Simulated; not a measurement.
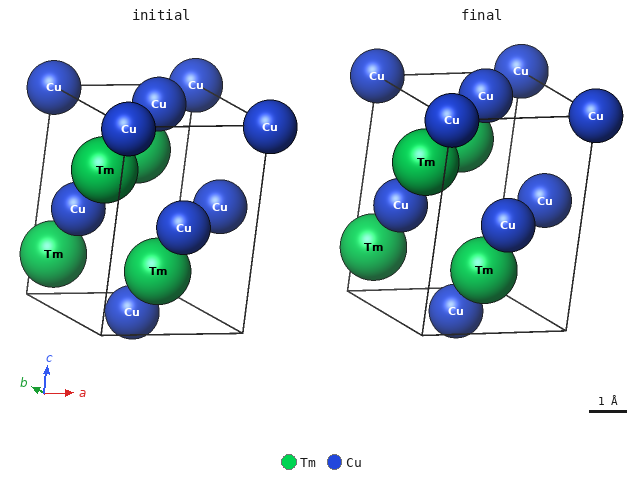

The structure of crystalline TmCu (a generated structure, set up in P1) (coarse preliminary run) before (left) and after (right) a relaxation, at one scale.

Style: spheres-only. Shown: the cell of the calculation, slightly off an axis.

Method: DFT PBE, scalar-relativistic, plane waves, PAW; 4f electrons in the core of a trivalent norm-conserving potential.

Input file:
```yaml
crystal:
  lattice:
    - [2.8042319699, 2.8981635497, 0.025342739]
    - [2.7282026837, -2.7714487855, 5.6720787637]
    - [2.5355263377, -2.6801433955, -5.5300878957]
  atoms:
    - { symbol: Tm, position: [0.0109044742, 0.2410805485, 0.7478353997] }
    - { symbol: Tm, position: [0.5055583581, 0.7429376825, 0.739029091] }
    - { symbol: Tm, position: [0.4907815449, 0.2638418105, 0.2503167311] }
    - { symbol: Tm, position: [0.0114721035, 0.7487407991, 0.2419773756] }
    - { symbol: Cu, position: [0.4883661908, 0.0062980268, 0.511953332] }
    - { symbol: Cu, position: [0.0023817196, 0.4924733981, 0.51028489] }
    - { symbol: Cu, position: [0.0043676671, -0.0028979116, 0.9927171666] }
    - { symbol: Cu, position: [0.4861679418, 0.5075256461, 1.0058860141] }
basis:
  ecutwfc: 690
kpoints:
  mp_grid: { grid: [6, 4, 4] }
hamiltonian:
  xc: pbe
  pseudopotentials:
    kind: paw
    paw: { Tm: "pseudopotentials/pbe/nc/lanthanide_3plus/Tm.nc.paw" }
scf:
  occupations: { method: gaussian, width: 0.2 }
  lower_state_search: "off"
output:
  forces: true
  stress: true
  eigenvalues: true
relax:
  adjacent_minimum: "off"
  f_tol: 0.025
  max_steps: 60
  cell: { stress_tol: 0.25 }
```

Command:
```bash
dft run input.yaml --threads 1 --pin off --max-ram 2560MiB --backend cpu --events-out ev --progress --plain --runs-dir out
```

**What changed between the two?**

The run was cut off at its time limit before the relaxation converged, so the last structure is only a point on the way. Tm3 moves most relative to the cell: 0.14 Å along [2 −2 −1]. Largest moves by element: Tm 0.14 Å, Cu 0.09 Å. Cell: a 4.033 → 4.105 Å (+1.8 %), b 6.877 → 7.053 Å (+2.6 %), c 6.648 → 6.839 Å (+2.9 %), α 111.9° → 111.0°, β 91.7° → 90.4°, γ 90.5° → 89.7°. Volume +8.1 %. Near-neighbour distances that change, for instance: Tm4–Cu8 2.679 → 2.849 Å, Tm1–Cu5 2.669 → 2.833 Å, Tm2–Cu6 2.684 → 2.838 Å, Tm3–Cu6 2.725 → 2.868 Å. Among the angles between lasting bonds that change: Cu5–Tm2–Cu8 173.8° → 179.2°, Cu5–Tm4–Cu6 88.4° → 92.9°, Tm3–Cu6–Tm4 86.1° → 90.6°. The space group stays P1 (No. 1). The energy falls by 36.3 meV per atom in 1 geometry step. The largest force component goes from 0.59 to 0.22 eV/Å. The pressure goes from 4.64 to −1.53 GPa. Cost: 9 min on 1 thread of Intel(R) Xeon(R) Processor @ 2.50GHz (Skylake/Cascade Lake), with other jobs on the host, peak memory 1.1 GiB.
